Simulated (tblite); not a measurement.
# Polarizability calculation, with input and output: C2CuO2 (charge +1)

The run: polarizability calculation of C2CuO2, charge +1. Method and program: GFN1-xTB, R-SCC (tblite 0.8.0).

The geometry comes from this level: GFN2-xTB.

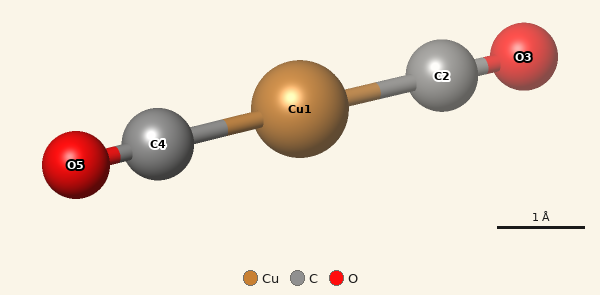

Fig. 1: The input geometry (ball-and-stick view, seen at an oblique angle; atoms are numbered from 1 in the order of the input). Sticks mark near contacts. Bond lengths as drawn: C–Cu 1.93 Å and C–O 1.11 Å.

## Summary

| quantity | value |
| --- | --- |
| outcome | converged |
| total energy | −17.537497 hartree |
| basis functions | 25 |
| largest force | 0.082 eV/Å |
| HOMO | −17.48 eV |
| LUMO | −15.42 eV |
| hardware | 1 thread of Intel Xeon @ 2.70GHz, 189 GiB of memory available, shared host |
| peak memory | 0.068 GiB |

## Input (run.py)
```python
# GFN1-xTB finite-field polarizability
import json
import numpy as np
from tblite.interface import Calculator
from tblite.library import ffi
from tblite.interface import symbols_to_numbers

symbols = list(map(str, np.loadtxt("input.xyz", skiprows=2, usecols=0, dtype=str, ndmin=1)))
numbers = np.array(symbols_to_numbers(symbols))
positions = np.loadtxt("input.xyz", skiprows=2, usecols=(1, 2, 3), ndmin=2) / 0.529177210903

def dipole(field):
    calculator = Calculator("GFN1-xTB", numbers, positions, charge=1, uhf=0)
    calculator.set("verbosity", 0)
    calculator.set("accuracy", 0.01)
    calculator.add("electric-field", ffi.new("double[3]", list(field)))
    return calculator.singlepoint()

F = 0.001  # field step, atomic units
sp = dipole([0.0, 0.0, 0.0])
alpha = np.array([(dipole(F * v).get('dipole') - dipole(-F * v).get('dipole')) / (2 * F) for v in np.eye(3)])
print(f"E = {sp.get('energy'):.8f} Eh")
print("polarizability tensor (bohr^3)")
for row in alpha:
    print("".join(f"{v:12.4f}" for v in row))
w = np.linalg.eigvalsh((alpha + alpha.T) / 2)
print("principal values", np.round(w, 3), " isotropic %.3f" % w.mean())
out = {k: np.asarray(sp.get(k)).tolist() for k in ("energy", "gradient", "charges", "dipole", "orbital-energies", "orbital-occupations")}
out.update(symbols=symbols, positions=(positions * 0.529177210903).tolist(), alpha=alpha.tolist())
json.dump(out, open("results.json", "w"))
```

## File input.xyz
```
5
start geometry
Cu     0.003420     0.013350    -0.001180
C      0.005270     0.010890     1.930270
O     -0.002280     0.010930     3.041690
C     -0.000620    -0.008360    -1.929680
O     -0.005800    -0.026810    -3.041090
```

Command:
```bash
python run.py
```

## What the program printed
```
E = -17.53749715 Eh
polarizability tensor (bohr^3)
     35.9763      0.0010      0.0245
      0.0010     35.9793      0.2590
      0.0245      0.2590     77.6445
principal values [35.976 35.978 77.646]  isotropic 49.867
```

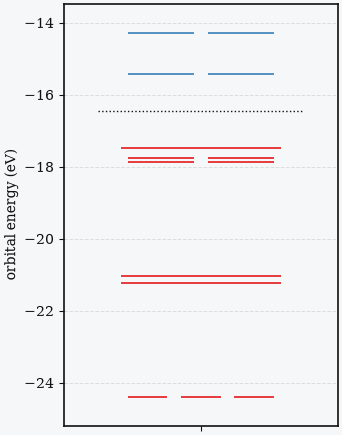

Fig. 2: Orbital energies near the frontier; the dotted line parts filled from empty levels, and levels within 0.02 eV of each other stand side by side. Highest filled −17.48 eV, lowest empty −15.42 eV, 2.06 eV apart.

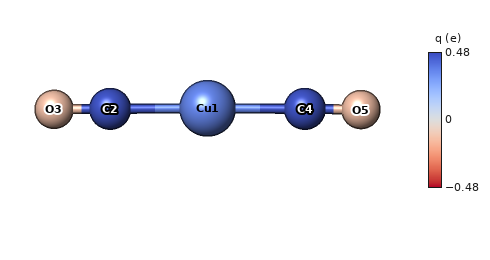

Fig. 3: Mulliken charges, as the colour of each atom (ball-and-stick view, seen on its broad side; atoms are numbered from 1 in the order of the input). By element: Cu +0.34, C +0.46 and O −0.13 e.

Cost: the tblite run behind this (5 atoms in its input) took 0.24 s of wall time on one thread of Intel Xeon at 2.7 GHz. The machine was shared with other jobs.
